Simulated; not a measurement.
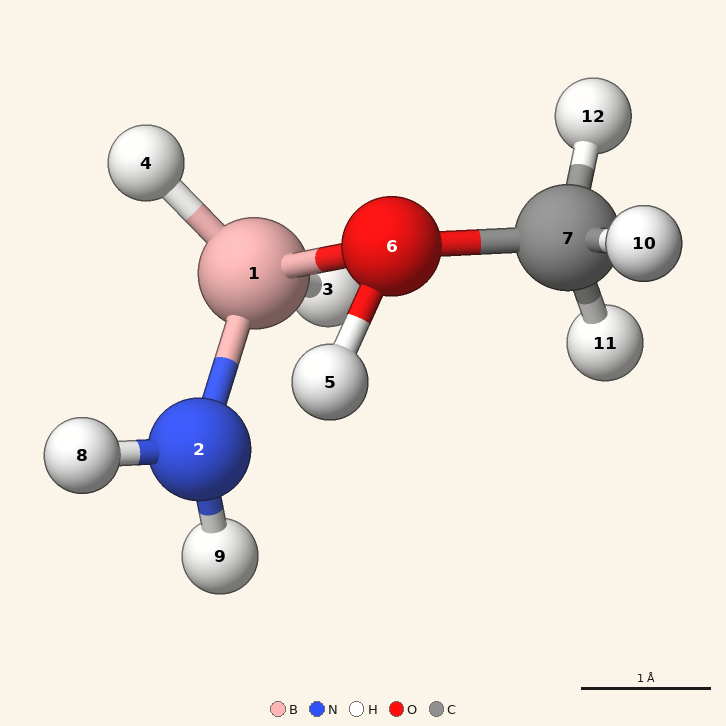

The view is orthographic, and the bar gives the scale. Computed geometry: PBE0-D4/def2-TZVP saddle-point search.

Write Cartesian coordinates in Å in the frame of the picture: x to the right, y up, z towards the viewer, origin at the mean of the atomic positions.

```xyz
12
CH8BNO
B   -0.85   0.31  -0.53
N   -1.28  -1.06   0.10
H   -0.27   0.19  -1.59
H   -1.69   1.17  -0.46
H   -0.26  -0.54   0.81
O    0.22   0.52   0.64
C    1.59   0.59   0.30
H   -2.19  -1.11   0.53
H   -1.12  -1.89  -0.46
H    2.18   0.54   1.22
H    1.88  -0.23  -0.36
H    1.79   1.53  -0.20
```

The run behind this (12 atoms in its input) took 8.1 s (wall time) on 4 threads of Intel Xeon at 2.5 GHz. The host was shared with other jobs. The program was a development build.
